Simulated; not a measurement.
Geometry relaxation of CH9BSi (part 1 of 2)

- system: CH9BSi
- method: RKS PBE0-D4/6-31G*

It belongs to a series of runs on one base structure; here: end point B relaxed. Figures and captions count atoms from 1; the log counts them from 0 in places.

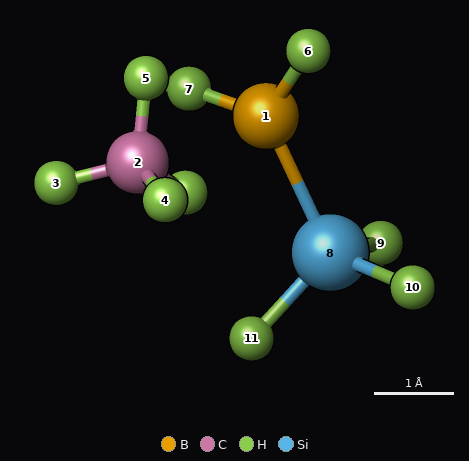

*The input geometry (ball-and-stick view, seen at a tilt; atoms are numbered from 1 in the order of the input).*

Bond lengths as drawn: B–H 1.20 Å, B–Si 1.97 Å, C–H 1.09 to 1.11 Å and H–Si 1.49 to 1.50 Å.

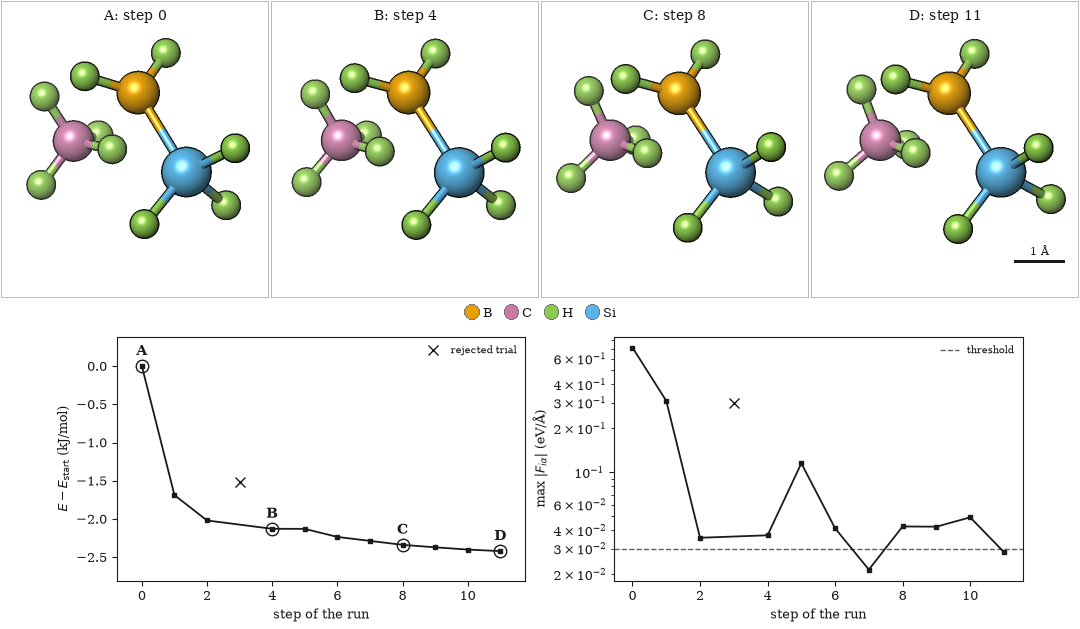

*Frames of the relaxation (ball-and-stick view, seen at a tilt) above the curves, on which the letters mark them (the first geometry is step 0 here and step 1 in the log).*

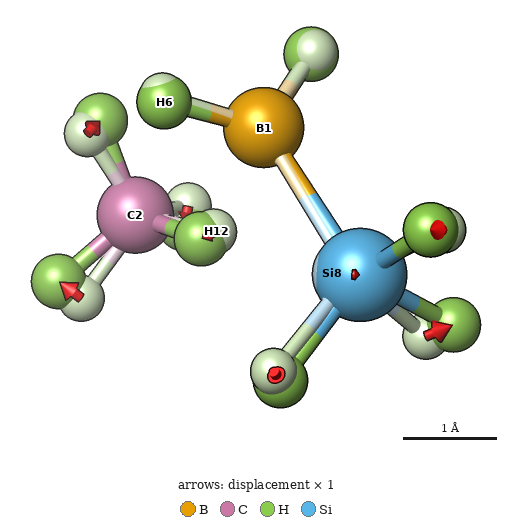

*Start (faint) and end (solid) with the displacements as red arrows, at true length (ball-and-stick view, seen at a tilt). The two geometries are laid on each other by the best rigid fit.*

The energy falls by 2.42 kJ/mol in 11 geometry steps. The largest force component goes from 0.71 to 0.028 eV/Å. The line search rejected the trial step at point 3 (counted from 0) and went back. The atom that moves furthest after the best rigid fit is H11 (0.34 Å). Largest moves by element: H 0.34 Å, Si 0.09 Å, C 0.07 Å, B 0.04 Å. Distances before and after: B1–Si8 1.972 → 2.019 Å. (Atoms are counted from 1 in the order of the input.)

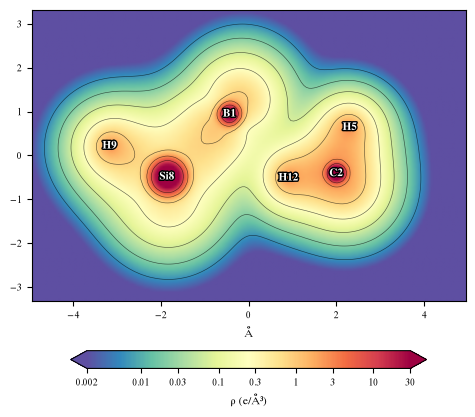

*Electron density on the plane of atoms H5, C2 and H12.*

C–H (1.09 Å): ρ at the midpoint is about 1.9 e/Å³. Si–H (1.50 Å): ρ is about 0.75 e/Å³ halfway.

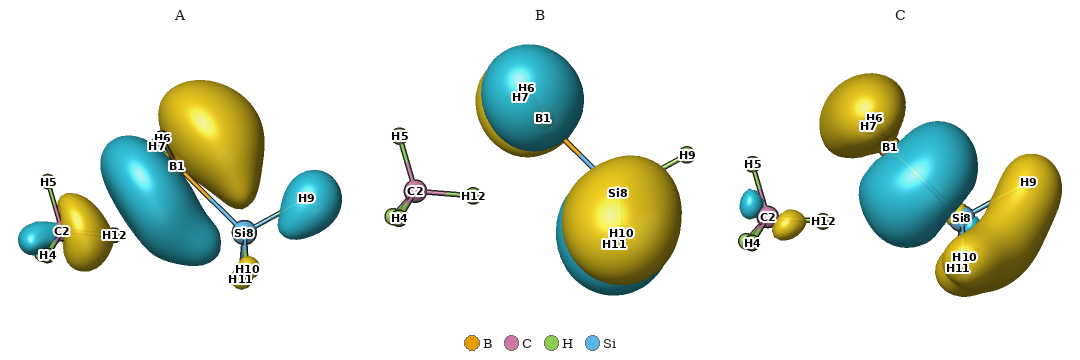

*Three frontier orbitals at ±0.1 Å⁻³ᐟ² (yellow and cyan are the two phases).*

B is the HOMO−1 (−9.13 eV). It lies mainly on Si8 (25 %), H10 (20 %), H11 (20 %), B1 (15 %) and H6 (10 %). C is the HOMO (−8.18 eV). Its weight (Hirshfeld) is mainly on B1 (35 %) and Si8 (35 %). A is the LUMO (−1.68 eV). It lies mainly on B1 (55 %) and Si8 (15 %). The HOMO–LUMO gap is 6.50 eV between the orbital energies.

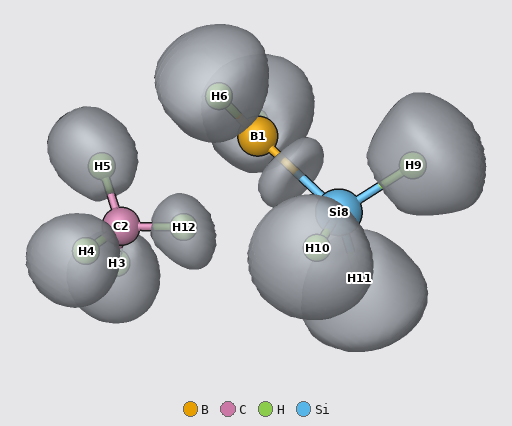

*Isosurface of the ELF at 0.9 (grey), seen at a tilt. Core shells and regions of very low density are left out.*

The ELF exceeds this value in one region between bonded B–Si atoms (shared pairs) and nine regions around hydrogen nuclei.

These pictures come from the run below.

**The input**
```yaml
crystal:
  periodic: [false, false, false]
  atoms:
    - { symbol: B, position_ang: [-0.150389, -0.633283, -0.093729] }
    - { symbol: C, position_ang: [0.044169, 0.346638, 2.521655] }
    - { symbol: H, position_ang: [-0.876576, 0.64053, 3.028187] }
    - { symbol: H, position_ang: [0.790806, 0.01249, 3.243966] }
    - { symbol: H, position_ang: [0.433936, 1.178971, 1.935956] }
    - { symbol: H, position_ang: [0.8811, -0.077834, -0.346965] }
    - { symbol: H, position_ang: [-1.150714, 0.018197, -0.216153] }
    - { symbol: Si, position_ang: [-0.271366, -2.580545, 0.193369] }
    - { symbol: H, position_ang: [-0.700085, -3.182651, -1.107073] }
    - { symbol: H, position_ang: [1.001741, -3.25257, 0.585871] }
    - { symbol: H, position_ang: [-1.309811, -2.953259, 1.200579] }
    - { symbol: H, position_ang: [-0.190311, -0.511485, 1.865837] }
basis:
  gaussian: { orbitals: "6-31G*" }
hamiltonian:
  xc: pbe0
  dispersion: d4
relax:
  f_tol: 0.03
  max_steps: 50
output:
  orbitals: {}
```

Launch command:
```bash
dft run input.yaml --threads 1 --pin off --max-ram 2048MiB --backend cpu --events-out ev --progress --plain --runs-dir out
```

**What the program printed**
```
The last accepted step is kept in [file] (removed where the run ends without a failure and the disk answers)
Engine: dft, x86_64-unknown-linux-gnu
Functional definition: PBE0
  parameter a = 0.25
  parameter kappa = 0.804
  parameter beta = 0.06672455060314922
  exchange = (1 - a)*pbe_x(kappa = kappa, mu = beta*pi^2/3) + a*exact_x
  correlation = pbe_c(beta = beta)
804 factors; integrals over basis functions are off by at most 6.0e-4 eV
mean field evaluation 1: about -9727.0393 eV, gradient 3.4e1 eV
mean field evaluation 2: about -9727.0045 eV, gradient 3.3e1 eV
mean field evaluation 4: about -9729.7668 eV, gradient 6.7e-1 eV
mean field evaluation 8: about -9729.7791 eV, gradient 2.2e-2 eV
mean field -9729.77906014 eV, -357.5627853789 hartree, gradient 7.8e-5 eV, S^2 0.000000; 0 other end points of the search recorded, 0 dependent functions left out
the calculation of the forces begins
reference -9729.77908457 eV, -357.5627862767 hartree; 17, 17 occupied and 50, 50 virtual orbitals, 804 factors
relax step   1: F+E_penalty+E_count = -9729.92810679 eV  Δ(F+E_penalty+E_count) = +0.000e0 eV  max|allowed force component| = 7.147e-1 eV/Å  Δτ_max = 0.0000 Å  (22 SCF iters, accepted)
these checks for a lower state are left out or cut short: starts, cluster_reference, orbital_swaps, neighbouring_geometries, increment
804 factors; integrals over basis functions are off by at most 6.1e-4 eV
mean field evaluation 16: about -9729.7876 eV, gradient 9.9e-3 eV
mean field -9729.79902252 eV, -357.5635189828 hartree, gradient 4.9e-5 eV, S^2 0.000000; 0 other end points of the search recorded, 0 dependent functions left out
[... from here on the field's lines of each further geometry are left out, up to the last ...]
relax step   2: F+E_penalty+E_count = -9729.94559940 eV  Δ(F+E_penalty+E_count) = -1.749e-2 eV  max|allowed force component| = 3.088e-1 eV/Å  Δτ_max = 0.0660 Å  (24 SCF iters, accepted)
relax step   3: F+E_penalty+E_count = -9729.94903819 eV  Δ(F+E_penalty+E_count) = -3.439e-3 eV  max|allowed force component| = 3.559e-2 eV/Å  Δτ_max = 0.0383 Å  (23 SCF iters, accepted)
relax step   4: F+E_penalty+E_count = -9729.94382227 eV  Δ(F+E_penalty+E_count) = +5.216e-3 eV  max|allowed force component| = 2.972e-1 eV/Å  Δτ_max = 0.0787 Å  (23 SCF iters, rejected (line search))
relax step   5: F+E_penalty+E_count = -9729.95016808 eV  Δ(F+E_penalty+E_count) = -1.130e-3 eV  max|allowed force component| = 3.700e-2 eV/Å  Δτ_max = 0.0384 Å  (23 SCF iters, accepted)
relax step   6: F+E_penalty+E_count = -9729.95017638 eV  Δ(F+E_penalty+E_count) = -8.298e-6 eV  max|allowed force component| = 1.153e-1 eV/Å  Δτ_max = 0.0579 Å  (23 SCF iters, accepted)
relax step   7: F+E_penalty+E_count = -9729.95126871 eV  Δ(F+E_penalty+E_count) = -1.092e-3 eV  max|allowed force component| = 4.133e-2 eV/Å  Δτ_max = 0.0261 Å  (24 SCF iters, accepted)
relax step   8: F+E_penalty+E_count = -9729.95180729 eV  Δ(F+E_penalty+E_count) = -5.386e-4 eV  max|allowed force component| = 2.153e-2 eV/Å  Δτ_max = 0.0263 Å  (23 SCF iters, accepted)
relax step   9: F+E_penalty+E_count = -9729.95234155 eV  Δ(F+E_penalty+E_count) = -5.343e-4 eV  max|allowed force component| = 4.254e-2 eV/Å  Δτ_max = 0.0606 Å  (22 SCF iters, accepted)
relax step  10: F+E_penalty+E_count = -9729.95267948 eV  Δ(F+E_penalty+E_count) = -3.379e-4 eV  max|allowed force component| = 4.238e-2 eV/Å  Δτ_max = 0.0333 Å  (23 SCF iters, accepted)
relax step  11: F+E_penalty+E_count = -9729.95298436 eV  Δ(F+E_penalty+E_count) = -3.049e-4 eV  max|allowed force component| = 4.912e-2 eV/Å  Δτ_max = 0.0503 Å  (22 SCF iters, accepted)
the calculation of the forces begins
reference -9729.80654286 eV, -357.5637953503 hartree; 17, 17 occupied and 50, 50 virtual orbitals, 804 factors
relax step  12: F+E_penalty+E_count = -9729.95319440 eV  Δ(F+E_penalty+E_count) = -2.100e-4 eV  max|allowed force component| = 2.840e-2 eV/Å  Δτ_max = 0.0194 Å  (21 SCF iters, accepted)
804 factors; integrals over basis functions are off by at most 7.1e-4 eV
mean field -9729.80651807 eV, -357.5637944393 hartree, gradient 1.7e-5 eV, S^2 0.000000; 1 other end points of the search recorded, 0 dependent functions left out
the calculation of the forces begins
reference -9729.80654286 eV, -357.5637953503 hartree; 17, 17 occupied and 50, 50 virtual orbitals, 804 factors
Total energy: -9729.95321919 eV, -357.5691856059 hartree
Atom 0 at    -0.182140    -0.634668    -0.063170 Å, force    -0.000687     0.008918     0.020339 eV/Å
Atom 1 at     0.093693     0.391532     2.528218 Å, force    -0.005726     0.014819     0.001789 eV/Å
Atom 2 at    -0.796361     0.511082     3.150440 Å, force     0.027892    -0.004434    -0.015177 eV/Å
Atom 3 at     0.980904     0.235430     3.146180 Å, force    -0.016681     0.009050    -0.007054 eV/Å
Atom 4 at     0.228420     1.268417     1.892663 Å, force    -0.004047    -0.028397     0.019993 eV/Å
Atom 5 at     0.875316    -0.125660    -0.303705 Å, force    -0.003021    -0.004401    -0.007255 eV/Å
Atom 6 at    -1.161990     0.049858    -0.145792 Å, force     0.003865    -0.001793    -0.007627 eV/Å
Atom 7 at    -0.337354    -2.634722     0.166168 Å, force    -0.000124    -0.019487    -0.013335 eV/Å
Atom 8 at    -0.496868    -3.204770    -1.210723 Å, force     0.002366     0.004156     0.018123 eV/Å
Atom 9 at     0.870973    -3.270387     0.771460 Å, force    -0.014033     0.007163    -0.006307 eV/Å
Atom 10 at    -1.526531    -3.061667     0.962233 Å, force     0.011682     0.004325    -0.006389 eV/Å
Atom 11 at    -0.045563    -0.519246     1.917528 Å, force    -0.001488     0.010082     0.002901 eV/Å
Dipole moment:     0.030115     0.203670     0.167662 e Å
```

**Trajectory as extended XYZ (Å, eV, eV/Å), 12 frames, from step=1 to step=12**
```
12
Properties=species:S:1:pos:R:3:forces:R:3 step=1 energy=-9729.92811
B    -0.1504   -0.6333   -0.0937    0.0279   0.7147  -0.1484
C     0.0442    0.3466    2.5217    0.0084   0.0209  -0.0298
H    -0.8766    0.6405    3.0282   -0.0205  -0.0086  -0.0116
H     0.7908    0.0125    3.2440    0.0266  -0.0100   0.0039
H     0.4339    1.1790    1.9360    0.0127   0.0341   0.0061
H     0.8811   -0.0778   -0.3470    0.0069  -0.0363   0.0373
H    -1.1507    0.0182   -0.2162    0.0026  -0.0299   0.0347
Si   -0.2714   -2.5805    0.1934   -0.0591  -0.7100   0.0831
H    -0.7001   -3.1827   -1.1071   -0.0054  -0.0087  -0.0468
H     1.0017   -3.2526    0.5859    0.0088   0.0198   0.0185
H    -1.3098   -2.9533    1.2006    0.0019  -0.0015   0.0020
H    -0.1903   -0.5115    1.8658   -0.0107   0.0155   0.0510
```

Time and hardware: the PBE0-D4/6-31G* relaxation behind this (12 atoms in its input) took 27 s of wall time on one thread of AMD EPYC 7B13 (Zen 3), with a peak memory of 0.16 GiB. The host was shared, so the time is rough. The program was a development build.
